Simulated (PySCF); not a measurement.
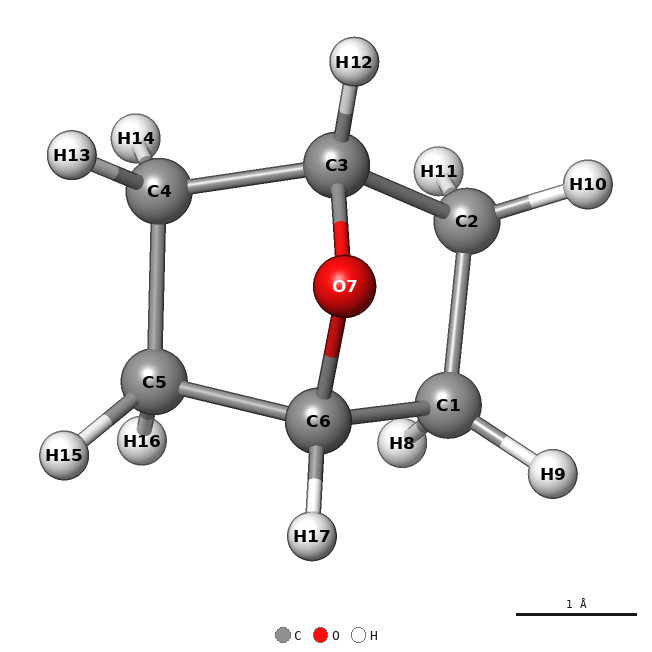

Atoms carry their numbers in the input. Geometry: a distorted geometry made from a computed GFN2-xTB structure, not a minimum.

Give these bond angles: C1–C6–O7, C1–C6–H17, C2–C1–C6, C2–C1–H9, C2–C3–H12, C3–C4–C5, C4–C3–H12, C4–C5–H15, C4–C5–H16, C6–C1–H8, C6–C1–H9, C6–C5–H15.

```json
{"angle": "C1–C6–O7", "degrees": "103.4"}
{"angle": "C1–C6–H17", "degrees": "117.3"}
{"angle": "C2–C1–C6", "degrees": "102.9"}
{"angle": "C2–C1–H9", "degrees": "118.0"}
{"angle": "C2–C3–H12", "degrees": "120.8"}
{"angle": "C3–C4–C5", "degrees": "100.3"}
{"angle": "C4–C3–H12", "degrees": "114.3"}
{"angle": "C4–C5–H15", "degrees": "121.7"}
{"angle": "C4–C5–H16", "degrees": "121.3"}
{"angle": "C6–C1–H8", "degrees": "110.0"}
{"angle": "C6–C1–H9", "degrees": "112.3"}
{"angle": "C6–C5–H15", "degrees": "102.5"}
```

The PBE0/pcSseg-1 NMR shielding run behind this (17 atoms in its input) took 20 s of wall time on one thread (processor not recorded).
